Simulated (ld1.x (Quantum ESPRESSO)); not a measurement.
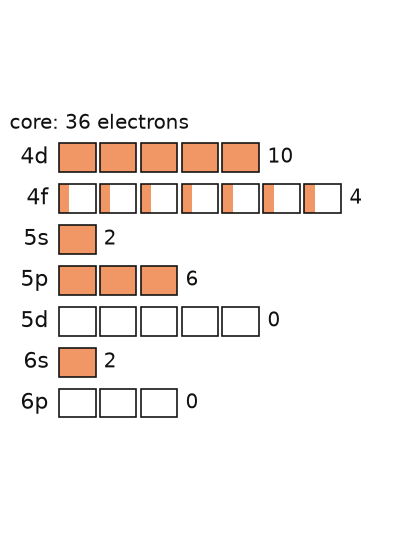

The valence shells of the reference configuration: a box for each of the 2l + 1 orbitals, shaded by the share of the shell that is filled, with the electron count at the right.

## Pseudopotential generation for Nd (part 1 of 2)

- system: neodymium (Nd, Z = 60), core [Kr], reference valence 4d10 4f4 5s2 5p6 5d0 6s2 6p0, valence charge 24.
- method: PAW potential, PBE, fully relativistic, made with ld1.x (Quantum ESPRESSO) 7.5

Input:
```
 &input
   title='Nd', zed=60., rel=2, dft='PBE', iswitch=3,
   config='[Xe] 4f4 5d0 6s2 6p0', rel_dist='average',
   nld=7, rlderiv=3.15, eminld=-11.0, emaxld=5.0, deld=0.04
 /
 &inputp
   pseudotype=3, lpaw=.true., tm=.true., lloc=-2, rcloc=1.35,
   nlcc=.true., new_core_ps=.true., rcore=0.75,
   which_augfun='PSQ', rmatch_augfun=0.75,
   file_pseudopw='Nd.UPF', file_wfcaegen='ae.wfc', file_wfcncgen='nc.wfc', file_beta='beta', file_chi='chi', file_wfcusgen='us.wfc'
 /
8
5S  1  0   2.00   0.00  1.90  2.20  0.0
6S  2  0   2.00   0.00  1.90  2.20  0.0
5P  2  1   6.00   0.00  2.25  2.90  0.0
6P  3  1   0.00   0.00  2.25  2.90  0.0
4D  3  2  10.00   0.00  1.00  1.20  0.0
5D  4  2   0.00   0.00  1.00  1.20  0.0
4F  4  3   4.00   0.00  1.75  1.90  0.0
4F  4  3   0.00   1.05  1.75  1.90  0.0
 &test
   configts(1)='4d10 4f4 5s2 5p6 5d0 6s2 6p0'
 /
```

Input of the test run:
```
 &input
   title='Nd', zed=60., rel=2, dft='PBE', iswitch=2,
   config='[Xe] 4f4 5d0 6s2 6p0', rel_dist='average'
 /
 &test
   file_pseudo='Nd.UPF', nconf=8,
   configts(1)='4d10 4f4 5s2 5p6 5d0 6s2 6p0',
   configts(2)='4d10 4f4 5s2 5p6 5d0 6s1 6p0',
   configts(3)='4d10 4f4 5s2 5p6 5d0 6s0 6p0',
   configts(4)='4d10 4f3 5s2 5p6 5d0 6s0 6p0',
   configts(5)='4d10 4f4 5s2 5p6 5d1 6s1 6p0',
   configts(6)='4d10 4f4 5s2 5p6 5d0 6s1.5 6p0',
   configts(7)='4d10 4f4 5s2 5p6 5d1 6s0 6p0',
   configts(8)='4d10 4f4 5s2 5p6 5d0 6s0 6p1'
 /
```

Hardware: 1 CPU thread, shared host.

Launched with:
```bash
ld1.x < Nd.in > Nd.out
```

Output:
```
     Program LD1 v.7.5
 state nlj           4           3   2.5000000000000000       not converged
 state nlj           4           3   3.5000000000000000       not converged
     --------------------------- All-electron run ----------------------------

     Nd
     dirac relativistic calculation

     atomic number is 60.00
     dft =PBE   lsd =0 sic =0 latt =0  beta=0.20 tr2=1.0E-14
     Exchange-correlation= PBE
                           (   1   4   3   4   0   0   0)
     mesh =1257 r(mesh) = 100.04854 a.u. xmin = -7.00 dx = 0.01250
     1 Ry =  13.60569312 eV, c = 137.03599908

     n l j   nl                  e(Ry)          e(Ha)          e(eV)
     Spin orbit split results
     1 0 0.5 1S 1( 2.00)     -3187.1460     -1593.5730    -43363.3302
     2 0 0.5 2S 1( 2.00)      -515.2650      -257.6325     -7010.5373
     2 1 0.5 2P 1( 2.00)      -487.4394      -243.7197     -6631.9503
     2 1 1.5 2P 1( 4.00)      -449.2141      -224.6071     -6111.8696
     3 0 0.5 3S 1( 2.00)      -111.7890       -55.8945     -1520.9666
     3 1 0.5 3P 1( 2.00)       -99.9141       -49.9571     -1359.4009
     3 1 1.5 3P 1( 4.00)       -92.2831       -46.1416     -1255.5757
     4 0 0.5 4S 1( 2.00)       -22.2313       -11.1157      -302.4729
     4 1 0.5 4P 1( 2.00)       -17.7508        -8.8754      -241.5123
     4 1 1.5 4P 1( 4.00)       -16.0964        -8.0482      -219.0031
     3 2 1.5 3D 1( 4.00)       -71.6193       -35.8096      -974.4297
     3 2 2.5 3D 1( 6.00)       -69.9699       -34.9849      -951.9886
     5 0 0.5 5S 1( 2.00)        -2.9698        -1.4849       -40.4063
     5 1 0.5 5P 1( 2.00)        -1.7783        -0.8891       -24.1944
     5 1 1.5 5P 1( 4.00)        -1.5563        -0.7782       -21.1750
     4 2 1.5 4D 1( 4.00)        -8.7373        -4.3686      -118.8768
     4 2 2.5 4D 1( 6.00)        -8.4450        -4.2225      -114.9000
     4 3 2.5 4F 1( 1.71)        -0.1455        -0.0727        -1.9793
     4 3 3.5 4F 1( 2.29)        -0.1159        -0.0579        -1.5768
     5 2 1.5 5D 1( 0.00)        -0.1484        -0.0742        -2.0192
     5 2 2.5 5D 1( 0.00)        -0.1361        -0.0681        -1.8522
     6 0 0.5 6S 1( 2.00)        -0.2574        -0.1287        -3.5021
     6 1 0.5 6P 1( 0.00)        -0.0994        -0.0497        -1.3523
     6 1 1.5 6P 1( 0.00)        -0.0870        -0.0435        -1.1832
     Averaged results
     1 0     1S 1( 2.00)     -3187.1460     -1593.5730    -43363.3302
     2 0     2S 1( 2.00)      -515.2650      -257.6325     -7010.5373
     2 1     2P 1( 6.00)      -461.9559      -230.9779     -6285.2298
     3 0     3S 1( 2.00)      -111.7890       -55.8945     -1520.9666
     3 1     3P 1( 6.00)       -94.8268       -47.4134     -1290.1841
     4 0     4S 1( 2.00)       -22.2313       -11.1157      -302.4729
     4 1     4P 1( 6.00)       -16.6479        -8.3239      -226.5062
     3 2     3D 1(10.00)       -70.6296       -35.3148      -960.9650
     5 0     5S 1( 2.00)        -2.9698        -1.4849       -40.4063
     5 1     5P 1( 6.00)        -1.6303        -0.8152       -22.1815
     4 2     4D 1(10.00)        -8.5619        -4.2810      -116.4907
     4 3     4F 1( 4.00)        -0.1286        -0.0643        -1.7493
     5 2     5D 1( 0.00)        -0.1410        -0.0705        -1.9190
     6 0     6S 1( 2.00)        -0.2574        -0.1287        -3.5021
     6 1     6P 1( 0.00)        -0.0911        -0.0456        -1.2395

     final scf error:  4.9E-15 reached in  33 iterations

     Etot =  -19259.758999 Ry,   -9629.879499 Ha, -262042.370558 eV

     Ekin =   20772.418145 Ry,   10386.209073 Ha,  282623.146704 eV
     Encl =  -47060.325569 Ry,  -23530.162784 Ha, -640288.347958 eV
     Eh   =    7474.364407 Ry,    3737.182204 Ha,  101693.908413 eV
     Exc  =    -446.215982 Ry,    -223.107991 Ha,   -6071.077717 eV

     normalization and overlap integrals

     s(1S/1S) =  1.000000  <r> =   0.0236  <r2> =    0.0008  r(max) =   0.0151
     s(2S/2S) =  1.000000  <r> =   0.1005  <r2> =    0.0120  r(max) =   0.0857
     s(2P/2P) =  1.000000  <r> =   0.0842  <r2> =    0.0088  r(max) =   0.0651
     s(2P/2P) =  1.000000  <r> =   0.0906  <r2> =    0.0100  r(max) =   0.0702
     s(3S/3S) =  1.000000  <r> =   0.2659  <r2> =    0.0809  r(max) =   0.2449
     s(3P/3P) =  1.000000  <r> =   0.2556  <r2> =    0.0760  r(max) =   0.2301
     s(3P/3P) =  1.000000  <r> =   0.2681  <r2> =    0.0833  r(max) =   0.2419
     s(4S/4S) =  1.000000  <r> =   0.6072  <r2> =    0.4163  r(max) =   0.5659
     s(4P/4P) =  1.000000  <r> =   0.6237  <r2> =    0.4427  r(max) =   0.5730
     s(4P/4P) =  1.000000  <r> =   0.6519  <r2> =    0.4834  r(max) =   0.5949
     s(3D/3D) =  1.000000  <r> =   0.2394  <r2> =    0.0676  r(max) =   0.1956
     s(3D/3D) =  1.000000  <r> =   0.2433  <r2> =    0.0697  r(max) =   0.1980
     s(5S/5S) =  1.000000  <r> =   1.4737  <r2> =    2.4439  r(max) =   1.3240
     s(5P/5P) =  1.000000  <r> =   1.6665  <r2> =    3.1565  r(max) =   1.4451
     s(5P/5P) =  1.000000  <r> =   1.7589  <r2> =    3.5201  r(max) =   1.5192
     s(4D/4D) =  1.000000  <r> =   0.7013  <r2> =    0.5710  r(max) =   0.6176
     s(4D/4D) =  1.000000  <r> =   0.7114  <r2> =    0.5875  r(max) =   0.6254
     s(4F/4F) =  1.000000  <r> =   1.1165  <r2> =    1.7900  r(max) =   0.6575
     s(4F/4F) =  1.000000  <r> =   1.1423  <r2> =    1.9029  r(max) =   0.6657
     s(5D/5D) =  1.000000  <r> =   3.2591  <r2> =   13.2357  r(max) =   2.2104
     s(5D/5D) =  1.000000  <r> =   3.3705  <r2> =   14.1836  r(max) =   2.2663
     s(6S/6S) =  1.000000  <r> =   4.4371  <r2> =   22.3465  r(max) =   3.7835
     s(6P/6P) =  1.000000  <r> =   5.9190  <r2> =   40.2403  r(max) =   4.8581
     s(6P/6P) =  1.000000  <r> =   6.2390  <r2> =   44.6998  r(max) =   5.1072

     ------------------------ End of All-electron run ------------------------

     --------------------- Generating PAW atomic setup --------------------

      Generating local potential from pseudized AE potential:
      Matching radius rcloc =   1.3500
      Enforcing V''(0)=0 (lloc=-2)

      Local pseudo, rcloc= 1.358 Estimated cut-off energy=    16.96 Ry

      Computing core charge for nlcc:

       r > 0.75 : true rho core
      Core charge pseudized with two Bessel functions
      Integrated core pseudo-charge :  13.28

     Fully relativistic calculation: |psi|^2

     Wfc 5S LC norm =  0.99978008 SC norm =  0.00021987 missing  0.00000005
     Speed at rcutus      0.490 a.u.,  v/c =  0.003579,  (v/c)^2 = -0.00001281

     Wfc 6S LC norm =  0.99997669 SC norm =  0.00002168 missing  0.00000162
     Speed at rcutus      0.281 a.u.,  v/c =  0.002048,  (v/c)^2 =  0.00000420

     Wfc 5P LC norm =  0.99982801 SC norm =  0.00017191 missing  0.00000008
     Speed at rcutus      0.265 a.u.,  v/c =  0.001936,  (v/c)^2 = -0.00000375

     Wfc 5P LC norm =  0.99984478 SC norm =  0.00015482 missing  0.00000039
     Speed at rcutus      0.260 a.u.,  v/c =  0.001894,  (v/c)^2 = -0.00000359

     Wfc 6P LC norm =  0.99998758 SC norm =  0.00001182 missing  0.00000060
     Speed at rcutus      0.227 a.u.,  v/c =  0.001655,  (v/c)^2 =  0.00000274

     Wfc 6P LC norm =  0.99998872 SC norm =  0.00000931 missing  0.00000198
     Speed at rcutus      0.186 a.u.,  v/c =  0.001355,  (v/c)^2 =  0.00000184

     Wfc 4D LC norm =  0.99924498 SC norm =  0.00075502 missing  0.00000000
     Speed at rcutus      0.373 a.u.,  v/c =  0.002719,  (v/c)^2 = -0.00000739

     Wfc 4D LC norm =  0.99926249 SC norm =  0.00073751 missing  0.00000000
     Speed at rcutus      0.265 a.u.,  v/c =  0.001932,  (v/c)^2 = -0.00000373

     Wfc 5D LC norm =  0.99995069 SC norm =  0.00004918 missing  0.00000013
     Speed at rcutus      0.812 a.u.,  v/c =  0.005924,  (v/c)^2 =  0.00003509

     Wfc 5D LC norm =  0.99995380 SC norm =  0.00004219 missing  0.00000402
     Speed at rcutus      0.753 a.u.,  v/c =  0.005493,  (v/c)^2 =  0.00003017

     Wfc 4F LC norm =  0.99963023 SC norm =  0.00036977 missing  0.00000000
     Speed at rcutus      0.675 a.u.,  v/c =  0.004927,  (v/c)^2 =  0.00002428

     Wfc 4F LC norm =  0.99963852 SC norm =  0.00036105 missing  0.00000043
     Speed at rcutus      0.689 a.u.,  v/c =  0.005027,  (v/c)^2 =  0.00002527
      Wfc-us  5S rcutus= 2.183  Estimated cut-off energy=    11.33 Ry
      Wfc-us  6S rcutus= 2.183  Estimated cut-off energy=    22.22 Ry
      Wfc-us  5P rcutus= 2.874  Estimated cut-off energy=    10.51 Ry
      Wfc-us  5P rcutus= 2.874  Estimated cut-off energy=    10.40 Ry
      Wfc-us  6P rcutus= 2.874  Estimated cut-off energy=    19.63 Ry
      Wfc-us  6P rcutus= 2.874  Estimated cut-off energy=    19.30 Ry
      Wfc-us  4D rcutus= 1.198  Estimated cut-off energy=    85.58 Ry
      Wfc-us  4D rcutus= 1.198  Estimated cut-off energy=    85.40 Ry
      Wfc-us  5D rcutus= 1.198  Estimated cut-off energy=   151.07 Ry
      Wfc-us  5D rcutus= 1.198  Estimated cut-off energy=   150.55 Ry
      Wfc-us  4F rcutus= 1.879  Estimated cut-off energy=    45.09 Ry
      Wfc-us  4F rcutus= 1.879  Estimated cut-off energy=    45.05 Ry
      Wfc-us  4F rcutus= 1.879  Estimated cut-off energy=    76.91 Ry
      Wfc-us  4F rcutus= 1.879  Estimated cut-off energy=    76.66 Ry

     Required augmentation: PSQ   radius:    0.750000

     Q pseudized with Bessel functions
     Expected ecutrho=    1219.0456 due to l1=  3   l2=  3

     Estimated PAW energy = -909.894955 Ryd

     The PAW screened D coefficients
    10.20280     3.67923     0.00000     0.00000     0.00000     0.00000
     0.00000     0.00000     0.00000     0.00000     0.00000     0.00000
     0.00000     0.00000
     3.67923     1.32323     0.00000     0.00000     0.00000     0.00000
     0.00000     0.00000     0.00000     0.00000     0.00000     0.00000
     0.00000     0.00000
     0.00000     0.00000     0.32025     0.00000     1.19773     0.00000
     0.00000     0.00000     0.00000     0.00000     0.00000     0.00000
     0.00000     0.00000
     0.00000     0.00000     0.00000     0.73575     0.00000     1.03620
     0.00000     0.00000     0.00000     0.00000     0.00000     0.00000
     0.00000     0.00000
     0.00000     0.00000     1.19773     0.00000     0.86244     0.00000
     0.00000     0.00000     0.00000     0.00000     0.00000     0.00000
     0.00000     0.00000
     0.00000     0.00000     0.00000     1.03620     0.00000     0.61722
     0.00000     0.00000     0.00000     0.00000     0.00000     0.00000
     0.00000     0.00000
     0.00000     0.00000     0.00000     0.00000     0.00000     0.00000
   -11.00488     0.00000    -3.00702     0.00000     0.00000     0.00000
     0.00000     0.00000
     0.00000     0.00000     0.00000     0.00000     0.00000     0.00000
     0.00000   -10.71835     0.00000    -2.83518     0.00000     0.00000
     0.00000     0.00000
     0.00000     0.00000     0.00000     0.00000     0.00000     0.00000
    -3.00702     0.00000    -3.72495     0.00000     0.00000     0.00000
     0.00000     0.00000
     0.00000     0.00000     0.00000     0.00000     0.00000     0.00000
     0.00000    -2.83518     0.00000    -3.17979     0.00000     0.00000
     0.00000     0.00000
     0.00000     0.00000     0.00000     0.00000     0.00000     0.00000
     0.00000     0.00000     0.00000     0.00000    -0.91448     0.00000
    -0.90703     0.00000
     0.00000     0.00000     0.00000     0.00000     0.00000     0.00000
     0.00000     0.00000     0.00000     0.00000     0.00000    -0.89185
     0.00000    -0.86015
     0.00000     0.00000     0.00000     0.00000     0.00000     0.00000
     0.00000     0.00000     0.00000     0.00000    -0.90703     0.00000
    -4.13737     0.00000
     0.00000     0.00000     0.00000     0.00000     0.00000     0.00000
     0.00000     0.00000     0.00000     0.00000     0.00000    -0.86015
     0.00000    -3.65630

     The PAW descreened D coefficients (US)
     1.12545     0.07141     0.00000     0.00000     0.00000     0.00000
     0.00000     0.00000     0.00000     0.00000     0.00000     0.00000
     0.00000     0.00000
     0.07141    -0.11561     0.00000     0.00000     0.00000     0.00000
     0.00000     0.00000     0.00000     0.00000     0.00000     0.00000
     0.00000     0.00000
     0.00000     0.00000     4.14403     0.00000    -0.57754     0.00000
     0.00000     0.00000     0.00000     0.00000     0.00000     0.00000
     0.00000     0.00000
     0.00000     0.00000     0.00000     2.02225     0.00000    -0.18339
     0.00000     0.00000     0.00000     0.00000     0.00000     0.00000
     0.00000     0.00000
     0.00000     0.00000    -0.57754     0.00000    -2.63171     0.00000
     0.00000     0.00000     0.00000     0.00000     0.00000     0.00000
     0.00000     0.00000
     0.00000     0.00000     0.00000    -0.18339     0.00000    -1.16384
     0.00000     0.00000     0.00000     0.00000     0.00000     0.00000
     0.00000     0.00000
     0.00000     0.00000     0.00000     0.00000     0.00000     0.00000
    -4.50523     0.00000    -4.03158     0.00000     0.00000     0.00000
     0.00000     0.00000
     0.00000     0.00000     0.00000     0.00000     0.00000     0.00000
     0.00000    -4.55013     0.00000    -3.76067     0.00000     0.00000
     0.00000     0.00000
     0.00000     0.00000     0.00000     0.00000     0.00000     0.00000
    -4.03158     0.00000    -5.32635     0.00000     0.00000     0.00000
     0.00000     0.00000
     0.00000     0.00000     0.00000     0.00000     0.00000     0.00000
     0.00000    -3.76067     0.00000    -4.55136     0.00000     0.00000
     0.00000     0.00000
     0.00000     0.00000     0.00000     0.00000     0.00000     0.00000
     0.00000     0.00000     0.00000     0.00000     7.45364     0.00000
     2.43544     0.00000
     0.00000     0.00000     0.00000     0.00000     0.00000     0.00000
     0.00000     0.00000     0.00000     0.00000     0.00000     7.30526
     0.00000     2.55059
     0.00000     0.00000     0.00000     0.00000     0.00000     0.00000
     0.00000     0.00000     0.00000     0.00000     2.43544     0.00000
    -5.22678     0.00000
     0.00000     0.00000     0.00000     0.00000     0.00000     0.00000
     0.00000     0.00000     0.00000     0.00000     0.00000     2.55059
     0.00000    -4.26199

     ------------------- End of pseudopotential generation -------------------

 state nlj           4           3   2.5000000000000000       not converged
 state nlj           4           3   3.5000000000000000       not converged
```

(Continued in part 2.) Outcome of the run: generated.

Cost: the run behind this needed 3.4 s of wall time on one thread (processor not recorded).
